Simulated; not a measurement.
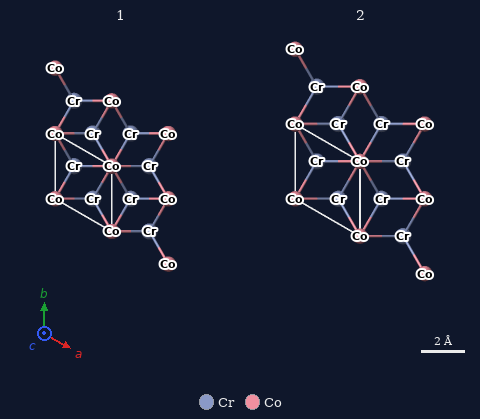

Two geometries of solid CrCo (a generated structure, set up in P6_3/mmc) (coarse preliminary run), drawn at one scale. One is the start of a relaxation, the other its converged end. The picture is a ball-and-stick view of the cell of the calculation, repeated 2 × 2 × 1 with one cell outlined, seen along the c axis.

Method: DFT PBE, scalar-relativistic, plane waves, PAW. (plane-wave cutoff 420 eV; k-point mesh 6 × 6 × 4; occupations gaussian; smearing width 0.1 eV; collinear spin; cell and atoms relaxed; force threshold 0.04 eV/Å; at most 70 steps)

Q: Which of the two is the end point?

A: Structure 2 is the relaxed one. After 6 accepted moves (8 points after the start) the energy has fallen by 1118 meV per atom. All forces vanish by symmetry, so only the cell relaxes. The pressure goes from 134.23 to 0.05 GPa. At 2 points the geometry stayed and the basis and grid were re-selected for the new cell (energy shift of 52.9 meV per atom at most each time). The atoms keep their places relative to the cell (all moves are under 0.005 Å). Cell: a = b 3.050 → 3.491 Å (+14.5 %), c 4.461 → 4.729 Å (+6.0 %). Volume +38.9 %. Near-neighbour distances that change, for instance: Co–Cr 2.084 → 2.337 Å, Co–Co 2.231 → 2.364 Å. Among the angles between lasting bonds that change: Co–Cr–Co 64.7° → 60.8°, Co–Cr–Co 94.0° → 96.7°. The space group stays P6_3/mmc (No. 194). The program noted that the starting moments weren't kept. The run may lie on a higher electronic state than the lowest, so the end point isn't shown to be the ground-state structure. The run took 2.1 min on 1 thread of Intel(R) Xeon(R) Platinum 8259CL CPU @ 2.50GHz (Skylake/Cascade Lake), with other jobs on the host, peak memory 0.36 GiB.
